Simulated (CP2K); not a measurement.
# PM3 run of C2H6B− (SMILES [BH3-]C=C)

What is the vertical singlet–triplet gap of C2H6B− at PM3? The job is set up through an ASE script.

Program for the calculation: CP2K 2026.2.

2 further runs of the same task are left out: 2 set aside as unsound or not needed.

## 1. Starting point

C2H6B−: 9 atoms, total charge -1, spin state singlet. SMILES: `[BH3-]C=C`. The coordinates come from a GFN2-xTB relaxation.

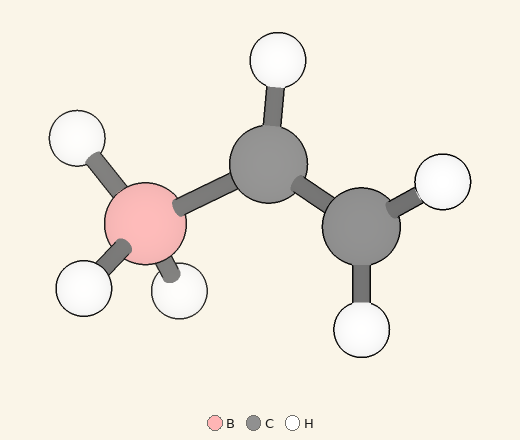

The structure, seen from a chosen angle (boron pink, carbon grey, hydrogen white).

## 2. Energy and gradient at PM3

molecule.xyz reads:

```xyz
9

B     -0.629450     0.770260    -0.695580
C      0.561290    -0.121590    -0.051130
C      0.475920    -0.957440     0.973350
H     -1.515350     0.037540    -1.123250
H     -0.196360     1.453510    -1.621580
H     -1.107230     1.511780     0.156690
H      1.558120    -0.038670    -0.502980
H     -0.460650    -1.116340     1.494340
H      1.313720    -1.539040     1.370140
```

cp2k_ase.py reads:

```python
import numpy as np
from ase.io import read
from ase.calculators.cp2k import CP2K

atoms = read("molecule.xyz")
atoms.set_cell([13.1, 13.1, 13.1])
atoms.center()
inp = """
&FORCE_EVAL
 METHOD QS
 &DFT
  CHARGE -1
  # Quickstep
  &QS
   METHOD PM3
   EPS_DEFAULT 1.0E-10
   &SE
    &COULOMB
     CUTOFF [angstrom] 50
     RC_RANGE [angstrom] 0
    &END COULOMB
    &EXCHANGE
     CUTOFF [angstrom] 50
     RC_RANGE [angstrom] 0
    &END EXCHANGE
   &END SE
  &END QS
  &POISSON
   PERIODIC NONE
   POISSON_SOLVER ANALYTIC
  &END POISSON
  # SCF settings
  &SCF
   SCF_GUESS ATOMIC
   EPS_SCF 1.0E-07
   MAX_SCF 40
   &OT
    MINIMIZER DIIS
    PRECONDITIONER FULL_ALL
   &END OT
   &OUTER_SCF
    EPS_SCF 1.0E-07
    MAX_SCF 10
   &END OUTER_SCF
  &END SCF
  # extra output
  &PRINT
   &MOMENTS
    PERIODIC F
    REFERENCE COM
    MAX_MOMENT 1
   &END MOMENTS
   &MO_CUBES
    NLUMO 3
    NHOMO -1
    WRITE_CUBE F
   &END MO_CUBES
   &HIRSHFELD OFF
   &END HIRSHFELD
  &END PRINT
 &END DFT
 # atoms, cell and kinds
 &SUBSYS
 &END SUBSYS
&END FORCE_EVAL
"""
cp2k = CP2K(command="cp2k.psmp -s", label="mol", inp=inp, basis_set=None, basis_set_file=None, potential_file=None, pseudo_potential=None, xc=None, cutoff=None, max_scf=None, charge=None, uks=False,
            force_eval_method=None, print_level="LOW", poisson_solver=None, stress_tensor=False)
atoms.calc = cp2k
e = atoms.get_potential_energy()
f = atoms.get_forces()
print(f"energy = {e:.6f} eV")
print("forces (eV/angstrom):")
for s, v in zip(atoms.get_chemical_symbols(), f):
    print(f"{s:2s} {v[0]:10.5f} {v[1]:10.5f} {v[2]:10.5f}")
```

The run is started by

```sh
$ OMP_NUM_THREADS=1 python cp2k_ase.py
```

The program printed:

```text
energy = -386.833890 eV
forces (eV/angstrom):
B     0.79992   -0.63430    0.47774
C    -0.36940    0.57116   -0.56666
C    -0.14123   -0.12709    0.21201
H     0.36338    0.50315    0.15448
H    -0.39355   -0.26353    0.43201
H     0.13898   -0.30287   -0.54709
H    -0.19437    0.17710   -0.13973
H     0.00792   -0.06319    0.07043
H    -0.21165    0.13957   -0.09318
```

mol.out, shortened:

```text
CP2K| version string:                                       CP2K version 2026.2
[...]
 GLOBAL| Method name                                                        CP2K
[...]
 GLOBAL| Run type                                                   ENERGY_FORCE
[...]
 *** WARNING in qs_kind_types.F:2264 :: Information provided in the input ***
 *** file regarding BASIS for KIND <B> will be ignored!                   ***
 *** WARNING in qs_kind_types.F:2264 :: Information provided in the input ***
 *** file regarding BASIS for KIND <C> will be ignored!                   ***
 *** WARNING in qs_kind_types.F:2264 :: Information provided in the input ***
 *** file regarding BASIS for KIND <H> will be ignored!                   ***
[...]
                             - Atoms:                                          9
[...]
                             - Spherical basis functions:                     18
[...]
 Number of electrons:                                                         18
[...]
     1 OT DIIS     0.15E+00    0.0     0.28105146       -10.7102299439 -1.07E+01
[...]
    13 OT DIIS     0.15E+00    0.0     0.00000003       -14.2158845121 -1.28E-12
  *** SCF run converged in    13 steps ***
  Core-core repulsion energy [eV]:                            775.64105861853795
  Core Hamiltonian energy [eV]:                              -577.07569644455532
  Two-electron integral energy [eV]:                        -1170.79850498897099
  Electronic energy [eV]:                                   -1162.47494893904081
  Total energy [eV]:                                         -386.83389032050280
  Atomic reference energy [eV]:                               387.27122213216859
  Heat of formation [kcal/mol]:                                10.08511196037067
[...]
 SE_DIPOLE| Moment [Debye]         -2.79564064       2.78105991      -2.32692680
 SE_DIPOLE| Derivative [a.u.]       0.00000000       0.00000000       0.00000000
 *** WARNING in qs_scf_post_se.F:140 :: Printing of MO cube files not ***
 *** implemented for Semi-Empirical method.                           ***
 ENERGY| Total FORCE_EVAL ( QS ) energy [hartree]            -14.215884512146893
[...]
```

Run time: 1 s. Hardware: 1 thread of Arm Neoverse V2, shared host.

## 3. The triplet

molecule.xyz is that of step 2.

run.py reads:

```python
import numpy as np
from ase.io import read
from ase.calculators.cp2k import CP2K

atoms = read("molecule.xyz")
atoms.set_cell([13.1, 13.1, 13.1])
atoms.center()
template = """
&FORCE_EVAL
    METHOD QS
    &DFT
        CHARGE -1
        MULTIPLICITY 3
        UKS T
        ! Quickstep
        &QS
            METHOD PM3
            EPS_DEFAULT 1.0E-10
            &SE
                &COULOMB
                    CUTOFF [angstrom] 50
                    RC_RANGE [angstrom] 0
                &END COULOMB
                &EXCHANGE
                    CUTOFF [angstrom] 50
                    RC_RANGE [angstrom] 0
                &END EXCHANGE
            &END SE
        &END QS
        ! cluster boundary conditions
        &POISSON
            PERIODIC NONE
            POISSON_SOLVER ANALYTIC
        &END POISSON
        ! SCF settings
        &SCF
            SCF_GUESS ATOMIC
            EPS_SCF 1.0E-07
            MAX_SCF 150
            ADDED_MOS 4
            &DIAGONALIZATION
                ALGORITHM STANDARD
            &END DIAGONALIZATION
            &MIXING
                METHOD DIRECT_P_MIXING
                ALPHA 0.4
            &END MIXING
        &END SCF
        ! extra output
        &PRINT
            &MOMENTS
                PERIODIC F
                REFERENCE COM
                MAX_MOMENT 1
            &END MOMENTS
            &MO ON
                ENERGIES T
                OCCUPATION_NUMBERS T
                NDIGITS 6
                &EACH
                    QS_SCF 0
                &END EACH
                ADD_LAST NUMERIC
            &END MO
            &HIRSHFELD OFF
            &END HIRSHFELD
        &END PRINT
    &END DFT
    &SUBSYS
    &END SUBSYS
&END FORCE_EVAL
"""
calc = CP2K(command="cp2k.psmp -s", label="calc", inp=template, basis_set=None, basis_set_file=None, potential_file=None, pseudo_potential=None, xc=None, cutoff=None, max_scf=None, charge=None, uks=False,
            force_eval_method=None, print_level="LOW", poisson_solver=None, stress_tensor=False)
atoms.calc = calc
print("E / eV:", round(atoms.get_potential_energy(), 6))
forces = atoms.get_forces()
print(np.array2string(forces, precision=5, suppress_small=True))
print("largest force / (eV/A): %.4f" % np.linalg.norm(forces, axis=1).max())
```

The run is started by

```sh
$ OMP_NUM_THREADS=1 python run.py
```

The program printed:

```text
E / eV: -384.116992
[[ 1.15152 -0.84254  0.61544]
 [ 0.24191  6.65784 -8.01667]
 [-0.97089 -5.89476  7.35577]
 [ 0.29738  0.40648  0.17484]
 [-0.3818  -0.25062  0.41005]
 [ 0.10186 -0.29368 -0.4364 ]
 [-0.25115  0.18452 -0.13019]
 [-0.05762 -0.069    0.10207]
 [-0.13121  0.10177 -0.07492]]
largest force / (eV/A): 10.4236
```

calc.out, shortened:

```text
CP2K| version string:                                       CP2K version 2026.2
[...]
 GLOBAL| Method name                                                        CP2K
[...]
 GLOBAL| Run type                                                   ENERGY_FORCE
[...]
 *** WARNING in qs_kind_types.F:2264 :: Information provided in the input ***
 *** file regarding BASIS for KIND <B> will be ignored!                   ***
 *** WARNING in qs_kind_types.F:2264 :: Information provided in the input ***
 *** file regarding BASIS for KIND <C> will be ignored!                   ***
 *** WARNING in qs_kind_types.F:2264 :: Information provided in the input ***
 *** file regarding BASIS for KIND <H> will be ignored!                   ***
[...]
                             - Atoms:                                          9
[...]
                             - Spherical basis functions:                     18
[...]
 Number of electrons:                                                         10
[...]
     1 P_Mix/Diag. 0.40E+00    0.0     0.37916151        -9.4574443052 -9.46E+00
[...]
    28 DIIS/Diag.  0.90E-07    0.0     0.00000009       -14.1160403134 -1.28E-13
  *** SCF run converged in    28 steps ***
  Core-core repulsion energy [eV]:                            775.64105861853795
  Core Hamiltonian energy [eV]:                              -573.12467530210131
  Two-electron integral energy [eV]:                        -1173.26674963850314
  Electronic energy [eV]:                                   -1159.75805012135288
  Total energy [eV]:                                         -384.11699150281504
  Atomic reference energy [eV]:                               387.27122213216859
  Heat of formation [kcal/mol]:                                72.73829206409003
[...]
 SE_DIPOLE| Moment [Debye]         -2.62808577       3.30801313      -3.00716283
 SE_DIPOLE| Derivative [a.u.]       0.00000000       0.00000000       0.00000000
 ENERGY| Total FORCE_EVAL ( QS ) energy [hartree]            -14.116040313409812
[...]
```

Run time: 0.74 s. Hardware: 1 thread of Arm Neoverse V2, shared host.

## 4. What came out

At PM3:

```
                                        quantity          value
                           singlet: total energy   -14.21588 Eh
                      singlet: heat of formation  10.1 kcal/mol
                           triplet: total energy   -14.11604 Eh
     triplet: HOMO energy (highest over α and β)       -1.76 eV
      triplet: LUMO energy (lowest over α and β)        4.19 eV
                      triplet: heat of formation  72.7 kcal/mol
vertical energy of the triplet above the singlet       2.717 eV
```

At this shape the triplet lies 2.72 eV (262 kJ/mol) above the singlet.
